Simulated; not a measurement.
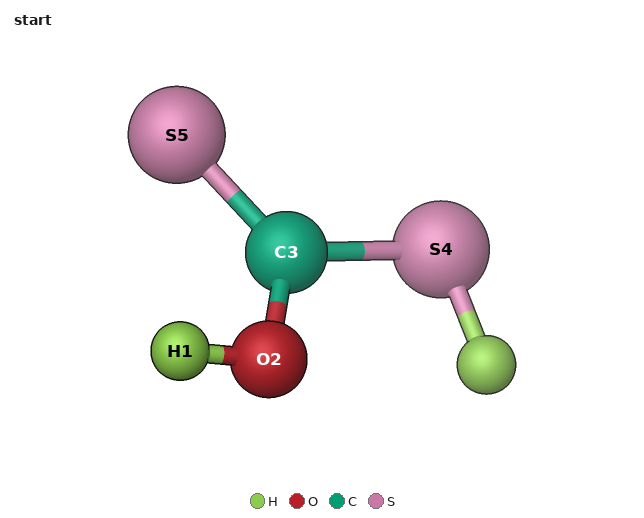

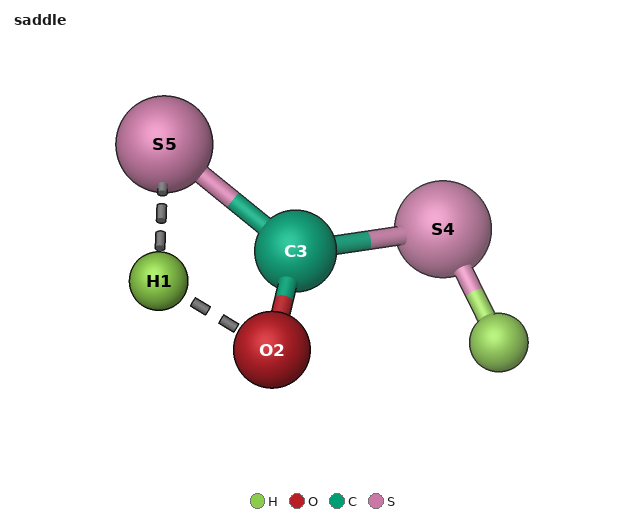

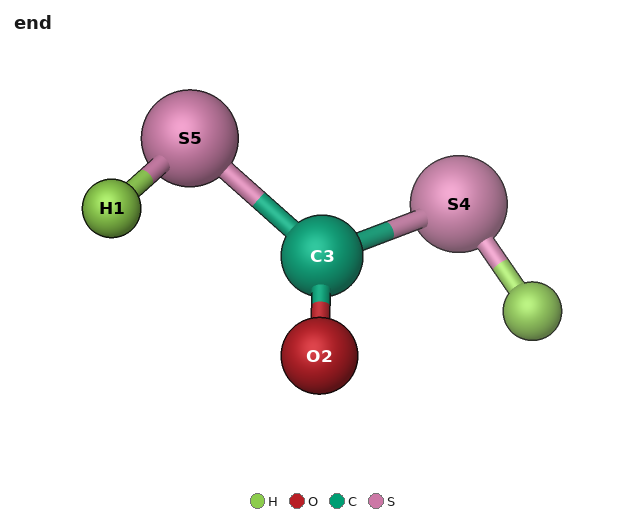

A saddle point and the two end points reached downhill from it. Broken sticks mark bonds that form or break. The species is neutral and a spin singlet. Geometries: PBE0-D4/def2-TZVP; all other levels are single points on them, and energies count from the start as drawn. Program: an electronic-structure code. In CBS estimates cores are frozen, and CCSD(T) − MP2 is taken in the smaller basis.

Which bonds form and which break from start to end?

Formed: H1–S5; broken: H1–O2. At the saddle point H1···S5 is 1.64 Å, H1···O2 is 1.33 Å.

Give the electronic barrier and the reaction energy from start to end in kcal/mol (no zero-point energy) with CCSD(T)/CBS (MP2 limit from def2-TZVPP and def2-QZVPP plus CCSD(T) − MP2); SPW92 (LDA)/def2-SVP; PBE-D4/def2-SVP; BHLYP-D4/def2-TZVPP; PBE-QIDH (frozen core)/def2-TZVPP; B3LYP-D4/6-31G.

```json
{"level": "CCSD(T)/CBS (MP2 limit from def2-TZVPP and def2-QZVPP plus CCSD(T) − MP2)", "barrier": "28.7", "reaction energy": "−3.6"}
{"level": "SPW92 (LDA)/def2-SVP", "barrier": "18.9", "reaction energy": "−3.4"}
{"level": "PBE-D4/def2-SVP", "barrier": "21.1", "reaction energy": "−6.2"}
{"level": "BHLYP-D4/def2-TZVPP", "barrier": "33.1", "reaction energy": "−4.2"}
{"level": "PBE-QIDH (frozen core)/def2-TZVPP", "barrier": "28.3", "reaction energy": "−3.5"}
{"level": "B3LYP-D4/6-31G", "barrier": "33.9", "reaction energy": "−1.9"}
```

Timing: 15 of the runs behind this (inputs of 6 atoms) took 0.35 to 3.6 s of wall time each (median 0.65 s), on 2 threads of Intel Xeon Platinum 8488C. Among them: PBE-D4/def2-SVP (3 runs), 0.5 to 0.55 s each; B3LYP-D4/6-31G (3 runs), 0.6 to 0.65 s each; BHLYP-D4/def2-TZVPP (3 runs), 1.6 to 1.9 s each. Launch command: `dft run in.yaml --threads 2 --pin off --events-out ev --progress --plain --max-ram 4352MiB`. This isn't a like-for-like benchmark. The hosts were shared, and the program was a development build.
